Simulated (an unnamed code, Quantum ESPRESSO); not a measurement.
# Tuning the work function of Fe(100), part 2 of 9

Aim: how a monolayer of each of several elements shifts the work function of Fe(100).

Quantum ESPRESSO 7.5; plane-wave DFT, PBE, GBRV ultrasoft pseudopotentials; geometry by the unnamed code with PAW datasets.

So far. Step 2 (Geometry from the unnamed code, clean face): The relaxation lowers the energy by 4 meV an atom. Held were the atoms numbered 1, 2 and 3; the forces quoted are those on the free ones.

## 3. Self-consistent run, clean face

Open boundaries by another road: assume_isolated = 'esm' with bc1, the slab centred on z = 0.

Level of this step: plane-wave DFT, PBE, GBRV ultrasoft pseudopotentials (Quantum ESPRESSO 7.5).

clean.esm.in reads:

```
&control
  prefix = 'clean.esm'
  outdir = './out'
  pseudo_dir = './pseudo'
  calculation = 'scf'
  tprnfor = .true.
/
&system
  ibrav = 0
  nat = 5
  ntyp = 1
  ecutwfc = 40
  ecutrho = 200
  occupations = 'smearing'
  smearing = 'mv'
  degauss = 0.02
  assume_isolated = 'esm'
  esm_bc = 'bc1'
  nspin = 2
  starting_magnetization(1) = 0.42
/
&electrons
  conv_thr = 1e-07
  mixing_beta = 0.4
  electron_maxstep = 120
  mixing_mode = 'local-TF'
/
ATOMIC_SPECIES
  Fe  55.8450  fe_pbe_v1.5.uspp.F.UPF
CELL_PARAMETERS angstrom
  2.87000000000000 0.00000000000000 0.00000000000000
  0.00000000000000 2.87000000000000 0.00000000000000
  0.00000000000000 0.00000000000000 21.74000000000000
ATOMIC_POSITIONS crystal
  Fe  0.000000000000 0.000000000000 -0.130132880717
  Fe  0.500000000000 0.500000000000 -0.064125521017
  Fe  0.000000000000 0.000000000000 0.001881838683
  Fe  0.500000000000 0.500000000000 0.068037321700
  Fe  -0.000000000000 0.000000000000 0.130132880717
K_POINTS automatic
  8 8 1 0 0 0
```

Launch:

```
$ OMP_NUM_THREADS=1 mpirun -n 4 pw.x -nk 4 -in clean.esm.in > clean.esm.out
```

The log of the run:

```text
Program PWSCF v.7.5 starts
[citation notice left out]

     Parallel version (MPI & OpenMP), running on       4 processor cores
     Number of MPI processes:                 4
     Threads/MPI process:                     1

     MPI processes distributed on     1 nodes
[...]
Current dimensions of program PWSCF are:
     Max number of different atomic species (ntypx) = 10
     Max number of k-points (npk) =  40000
     Max angular momentum in pseudopotentials (lmaxx) =  4
     Message from routine setup:
     using ibrav=0 with symmetry is DISCOURAGED, use correct ibrav instead

     K-points division:     npool     =       4
     Subspace diagonalization in iterative solution of the eigenvalue problem:
     a serial algorithm will be used

     G-vector sticks info
     --------------------
     sticks:   dense  smooth     PW     G-vecs:    dense   smooth      PW
     Sum         481     373    121                57817    41305    7453

     Using Slab Decomposition

     bravais-lattice index     =            0
     lattice parameter (alat)  =       5.4235  a.u.
     unit-cell volume          =    1208.4256 (a.u.)^3
     number of atoms/cell      =            5
     number of atomic types    =            1
     number of electrons       =        80.00
     number of Kohn-Sham states=           48
     kinetic-energy cutoff     =      40.0000  Ry
     charge density cutoff     =     200.0000  Ry
     scf convergence threshold =      1.0E-07
     mixing beta               =       0.4000
     number of iterations used =            8  local-TF  mixing
     Exchange-correlation=  SLA  PW   PBX  PBC
                           (   1   4   3   4   0   0   0)

     Effective Screening Medium Method
     =================================
     Boundary Conditions: Vacuum-Slab-Vacuum
     total charge in unit cell        =   0.0000
     grid points for fit at edges     =        4

     celldm(1)=   5.423514  celldm(2)=   0.000000  celldm(3)=   0.000000
     celldm(4)=   0.000000  celldm(5)=   0.000000  celldm(6)=   0.000000

     crystal axes: (cart. coord. in units of alat)
               a(1) = (   1.000000   0.000000   0.000000 )
               a(2) = (   0.000000   1.000000   0.000000 )
               a(3) = (   0.000000   0.000000   7.574913 )

     reciprocal axes: (cart. coord. in units 2 pi/alat)
               b(1) = (  1.000000  0.000000  0.000000 )
               b(2) = (  0.000000  1.000000  0.000000 )
               b(3) = (  0.000000  0.000000  0.132015 )

     PseudoPot. # 1 for Fe read from file:
     ./pseudo/fe_pbe_v1.5.uspp.F.UPF
     Pseudo is Ultrasoft + core correction, Zval = 16.0
     Generated by new atomic code, or converted to UPF format
     Using radial grid of  861 points,  6 beta functions with:
                l(1) =   0
                l(2) =   0
                l(3) =   1
                l(4) =   1
                l(5) =   2
                l(6) =   2
     Q(r) pseudized with  8 coefficients,  rinner =    1.000   1.000   1.000
                                                       1.000   1.000

     atomic species   valence    mass     pseudopotential
     Fe               16.00    55.84500     Fe( 1.00)

     Starting magnetic structure
     atomic species   magnetization
     Fe              0.420

      8 Sym. Ops. (no inversion) found

   Cartesian axes

     site n.     atom                  positions (alat units)
         1        Fe     tau(   1) = (   0.0000000   0.0000000  -0.9857452  )
         2        Fe     tau(   2) = (   0.5000000   0.5000000  -0.4857452  )
         3        Fe     tau(   3) = (   0.0000000   0.0000000   0.0142548  )
         4        Fe     tau(   4) = (   0.5000000   0.5000000   0.5153768  )
         5        Fe     tau(   5) = (   0.0000000   0.0000000   0.9857452  )

     number of k points=    15  Marzari-Vanderbilt smearing, width (Ry)=  0.0200
                       cart. coord. in units 2pi/alat
        k(    1) = (   0.0000000   0.0000000   0.0000000), wk =   0.0156250
        k(    2) = (   0.0000000   0.1250000   0.0000000), wk =   0.0625000
        k(    3) = (   0.0000000   0.2500000   0.0000000), wk =   0.0625000
        k(    4) = (   0.0000000   0.3750000   0.0000000), wk =   0.0625000
        k(    5) = (   0.0000000  -0.5000000   0.0000000), wk =   0.0312500
        k(    6) = (   0.1250000   0.1250000   0.0000000), wk =   0.0625000
        k(    7) = (   0.1250000   0.2500000   0.0000000), wk =   0.1250000
        k(    8) = (   0.1250000   0.3750000   0.0000000), wk =   0.1250000
        k(    9) = (   0.1250000  -0.5000000   0.0000000), wk =   0.0625000
        k(   10) = (   0.2500000   0.2500000   0.0000000), wk =   0.0625000
[...]
k(   15) = (  -0.5000000  -0.5000000   0.0000000), wk =   0.0156250

     Dense  grid:    57817 G-vectors     FFT dimensions: (  25,  25, 192)

     Smooth grid:    41305 G-vectors     FFT dimensions: (  24,  24, 180)

     Check: negative core charge=   -0.000032
     Generating pointlists ...
     new r_m :   0.3503 (alat units)  1.9000 (a.u.) for type    1

     Initial potential from superposition of free atoms

     starting charge      75.0000, renormalised to      80.0000

     negative rho (up, down):  3.681E-04 1.504E-04
     Starting wfcs are   65 randomized atomic wfcs

     Self-consistent Calculation

     iteration #  1     ecut=    40.00 Ry     beta= 0.40
     Davidson diagonalization with overlap
     ethr =  1.00E-02,  avg # of iterations =  5.0

     negative rho (up, down):  9.826E-03 8.985E-03

     total energy              =   -1250.61702635 Ry
     estimated scf accuracy    <      11.67992919 Ry

     total magnetization       =    15.79 Bohr mag/cell
     absolute magnetization    =    16.18 Bohr mag/cell

     iteration #  2     ecut=    40.00 Ry     beta= 0.40
[...]
negative rho (up, down):  2.006E-02 2.566E-02

[...]
total energy              =   -1249.26844516 Ry
     estimated scf accuracy    <       4.48846188 Ry

     total magnetization       =    15.43 Bohr mag/cell
     absolute magnetization    =    15.84 Bohr mag/cell

     iteration #  3     ecut=    40.00 Ry     beta= 0.40
[...]
total magnetization       =    13.62 Bohr mag/cell
     absolute magnetization    =    14.24 Bohr mag/cell

     iteration # 20     ecut=    40.00 Ry     beta= 0.40
[...]
negative rho (up, down):  3.591E-04 8.169E-04

[...]
total energy              =   -1251.54919377 Ry
     estimated scf accuracy    <       0.00002177 Ry

     total magnetization       =    13.61 Bohr mag/cell
     absolute magnetization    =    14.23 Bohr mag/cell

     iteration # 21     ecut=    40.00 Ry     beta= 0.40
[...]
negative rho (up, down):  3.935E-04 8.543E-04

[...]
total energy              =   -1251.54911602 Ry
     estimated scf accuracy    <       0.00000612 Ry

     total magnetization       =    13.61 Bohr mag/cell
     absolute magnetization    =    14.23 Bohr mag/cell

     iteration # 22     ecut=    40.00 Ry     beta= 0.40
[...]
negative rho (up, down):  4.319E-04 8.931E-04

[...]
total energy              =   -1251.54904147 Ry
     estimated scf accuracy    <       0.00000110 Ry

     total magnetization       =    13.61 Bohr mag/cell
     absolute magnetization    =    14.23 Bohr mag/cell

     iteration # 23     ecut=    40.00 Ry     beta= 0.40
[...]
c_bands:  1 eigenvalues not converged
[...]
negative rho (up, down):  3.950E-04 8.527E-04

[...]
total energy              =   -1251.54908475 Ry
     estimated scf accuracy    <       0.00000077 Ry

     total magnetization       =    13.61 Bohr mag/cell
     absolute magnetization    =    14.23 Bohr mag/cell

     iteration # 24     ecut=    40.00 Ry     beta= 0.40
[...]
negative rho (up, down):  3.781E-04 8.342E-04

[...]
total energy              =   -1251.54910740 Ry
     estimated scf accuracy    <       0.00000042 Ry

     total magnetization       =    13.61 Bohr mag/cell
     absolute magnetization    =    14.23 Bohr mag/cell

     iteration # 25     ecut=    40.00 Ry     beta= 0.40
[...]
negative rho (up, down):  3.814E-04 8.365E-04

[...]
total energy              =   -1251.54909406 Ry
     estimated scf accuracy    <       0.00000019 Ry

     total magnetization       =    13.61 Bohr mag/cell
     absolute magnetization    =    14.23 Bohr mag/cell

     iteration # 26     ecut=    40.00 Ry     beta= 0.40
[...]
c_bands:  1 eigenvalues not converged
[...]
negative rho (up, down):  3.779E-04 8.324E-04

     Magnetic moment per site  (integrated on atomic sphere of radius R)
     atom   1 (R=0.350)  charge= 14.1629  magn=  2.9999
     atom   2 (R=0.350)  charge= 14.3206  magn=  2.4779
     atom   3 (R=0.350)  charge= 14.3099  magn=  2.6189
     atom   4 (R=0.350)  charge= 14.3507  magn=  2.4200
     atom   5 (R=0.350)  charge= 14.1934  magn=  2.9741

[...]
End of self-consistent calculation

 ------ SPIN UP ------------

          k = 0.0000 0.0000 0.0000 (  5219 PWs)   bands (ev):

   -92.7653 -92.7157 -92.1626 -91.9887 -91.9228 -58.9286 -58.9134 -58.7200
   -58.7200 -58.6598 -58.6598 -58.2361 -58.1989 -58.1989 -58.0059 -58.0059
   -57.9847 -57.9369 -57.9369 -57.8983 -11.8167 -10.3449  -8.6262  -8.5388
    -8.4712  -8.1380  -8.0393  -7.1474  -6.5089  -6.5089  -6.4752  -6.4752
    -6.3490  -6.1643  -6.1643  -6.1022  -6.0773  -5.9530  -5.8370  -5.5335
    -5.3280  -5.3280  -5.3242  -4.8456  -4.7348  -4.4443  -4.4443  -4.2254

          k = 0.0000 0.1250 0.0000 (  5213 PWs)   bands (ev):

   -92.7646 -92.7148 -92.1608 -91.9889 -91.9230 -58.9286 -58.9139 -58.7283
   -58.7185 -58.6683 -58.6578 -58.2396 -58.2103 -58.1934 -58.0111 -58.0076
   -57.9832 -57.9412 -57.9392 -57.8959 -11.5138 -10.0841  -8.4863  -8.4333
    -8.3323  -8.1046  -7.8889  -7.1280  -6.6802  -6.6060  -6.5848  -6.5677
    -6.4748  -6.4227  -6.3114  -5.8601  -5.8442  -5.8183  -5.7665  -5.5717
    -5.3636  -5.2803  -5.0144  -4.8856  -4.8800  -4.6655  -4.3009  -4.2455

          k = 0.0000 0.2500 0.0000 (  5179 PWs)   bands (ev):

   -92.7627 -92.7128 -92.1564 -91.9894 -91.9234 -58.9288 -58.9152 -58.7482
   -58.7150 -58.6884 -58.6528 -58.2501 -58.2346 -58.1790 -58.0248 -58.0129
   -57.9838 -57.9515 -57.9395 -57.8907 -10.6637  -9.4372  -8.3463  -8.2262
    -8.1357  -7.9620  -7.3866  -6.9717  -6.9029  -6.7738  -6.7478  -6.6944
    -6.5755  -6.5297  -6.3689  -5.9741  -5.7709  -5.6165  -5.5430  -5.3284
    -5.2979  -5.2182  -5.1127  -4.9194  -4.8517  -4.7775  -4.2319  -4.1029

          k = 0.0000 0.3750 0.0000 (  5153 PWs)   bands (ev):

   -92.7609 -92.7107 -92.1519 -91.9900 -91.9237 -58.9293 -58.9167 -58.7679
   -58.7114 -58.7083 -58.6479 -58.2630 -58.2558 -58.1620 -58.0440 -58.0210
   -57.9763 -57.9618 -57.9439 -57.8849  -9.5079  -8.9159  -8.4043  -8.1547
    -8.0679  -7.4944  -7.2349  -7.1111  -6.9166  -6.8231  -6.8079  -6.6729
    -6.5978  -6.0882  -6.0025  -5.9341  -5.7534  -5.7327  -5.4757  -5.3071
    -5.2520  -5.1208  -4.9623  -4.7133  -4.6899  -4.2365  -4.0960  -4.0442

          k = 0.0000-0.5000 0.0000 (  5150 PWs)   bands (ev):

   -92.7601 -92.7098 -92.1499 -91.9903 -91.9238 -58.9295 -58.9173 -58.7760
   -58.7165 -58.7099 -58.6458 -58.2687 -58.2641 -58.1537 -58.0533 -58.0257
   -57.9658 -57.9650 -57.9532 -57.8821  -8.8303  -8.6629  -8.6090  -8.1494
    -8.0519  -7.3287  -7.1987  -7.0854  -6.9586  -6.8756  -6.7499  -6.7388
    -6.5574  -6.1641  -6.0125  -5.7261  -5.6344  -5.5842  -5.5284  -5.2269
    -5.1941  -4.9664  -4.6190  -4.0922  -3.9912  -3.9575  -3.8801  -3.7571

          k = 0.1250 0.1250 0.0000 (  5201 PWs)   bands (ev):

   -92.7638 -92.7140 -92.1592 -91.9889 -91.9230 -58.9284 -58.9140 -58.7276
   -58.7264 -58.6679 -58.6651 -58.2416 -58.2097 -58.2010 -58.0159 -58.0114
   -57.9811 -57.9441 -57.9405 -57.8948 -11.2177  -9.8216  -8.3094  -8.3023
    -8.2191  -7.9041  -7.9033  -7.1929  -6.8731  -6.7904  -6.6197  -6.5723
    -6.5384  -6.4553  -6.3790  -6.1126  -5.7572  -5.7045  -5.5997  -5.5926
    -5.2284  -5.2130  -5.0662  -5.0153  -4.7441  -4.4478  -4.4086  -4.3826

[...]
the Fermi energy is    -3.8656 ev

!    total energy              =   -1251.54909577 Ry
     estimated scf accuracy    <       0.00000009 Ry
     smearing contrib. (-TS)   =       0.00178956 Ry
     internal energy E=F+TS    =   -1251.55088533 Ry

     The total energy is F=E-TS. E is the sum of the following terms:
     one-electron contribution =   11499.46705890 Ry
     hartree contribution      =   -5766.81623969 Ry
     xc contribution           =    -146.03521719 Ry
     ewald contribution        =   -6838.16648736 Ry

     total magnetization       =    13.61 Bohr mag/cell
     absolute magnetization    =    14.23 Bohr mag/cell

     convergence has been achieved in  26 iterations

     negative rho (up, down):  3.779E-04 8.324E-04

     Forces acting on atoms (cartesian axes, Ry/au):

     atom    1 type  1   force =     0.00000000    0.00000000    0.01712510
     atom    2 type  1   force =     0.00000000    0.00000000   -0.01773311
     atom    3 type  1   force =     0.00000000    0.00000000   -0.00295154
     atom    4 type  1   force =     0.00000000    0.00000000    0.00364741
     atom    5 type  1   force =     0.00000000    0.00000000    0.00143501

     Total force =     0.025136     Total SCF correction =     0.002961
     SCF correction compared to forces is large: reduce conv_thr to get better values

[...]
=------------------------------------------------------------------------------=
   JOB DONE.
=------------------------------------------------------------------------------=
[...]
```

Numbers from this step:

* free energy: -17028.1929 eV
* Fermi energy: -3.866 eV
* magnetization: 13.61 μB
* absolute magnetization: 14.23 μB
* site moments: 3.000, 2.478, 2.619, 2.42, 2.974 μB
* vacuum line at the lower end of the cell, over the Fermi level: 3.867 eV
* vacuum line at the upper end of the cell, over the Fermi level: 3.865 eV

The potential energy, planar mean oscillates, so the rows of the table below give means over windows of 1.47 Å about each position, cut where the curve ends. Its maxima inside the range that stand out by 2 % of the span (Å: eV): -2.1: -5.69, -0.7: -5.50, 0.8: -5.52, 2.1: -7.01. Its minima: -2.8: -16.9, -1.4: -16.8, 0.0: -16.7, 1.5: -17.0, 2.8: -17.0.

Electrostatic potential energy of an electron; zero at the Fermi level. Table of potential energy, planar mean by z; means over each step:

```csv
z (Å),"potential energy, planar mean (eV)"
-10.13,3.87
-8.66,3.87
-7.19,3.86
-5.72,3.81
-4.25,2.15
-2.78,-10.7
-1.31,-11.1
0.16,-11.1
1.63,-11.6
3.10,-9.47
4.57,3.04
6.04,3.84
7.51,3.86
8.98,3.86
10.45,3.86
```

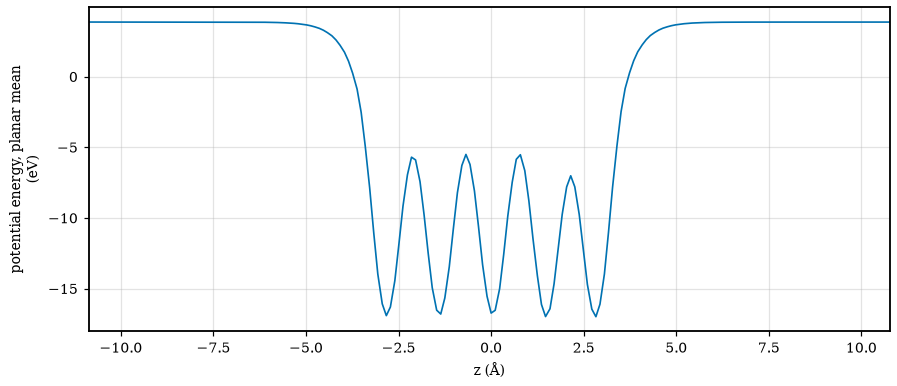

Potential energy, planar mean, plotted against z.

The vacuum levels are read from the outermost 0.7 Å of the cell on either side.

The run needed 26 iterations to bring the estimated error under 1e-07 Ry; the largest force on any atom, held or free, is 0.46 eV/Å. The cell keeps a moment of 13.6 μB.

Inside the slab this potential holds the local part of the pseudopotentials, which can be repulsive at the nuclei; only its value in the vacuum has a meaning of its own.

(Part 2 of 9 ends here.)

[Logs are printed without paths, hosts, clocks, repeated set-up lines and the standing remarks that a program may print on its own settings, such as how far it seeks lower states.]

[Hosts, paths, dates, database ids (printed as entryN), source tags and the programs' standing remarks are cut or masked in the printed files.]

[Maps of the electrostatic potential energy from the unnamed code leave out the sawtooth potential of an applied field or a dipole correction, so their vacuum need not be flat; planar profiles and work functions include it.]
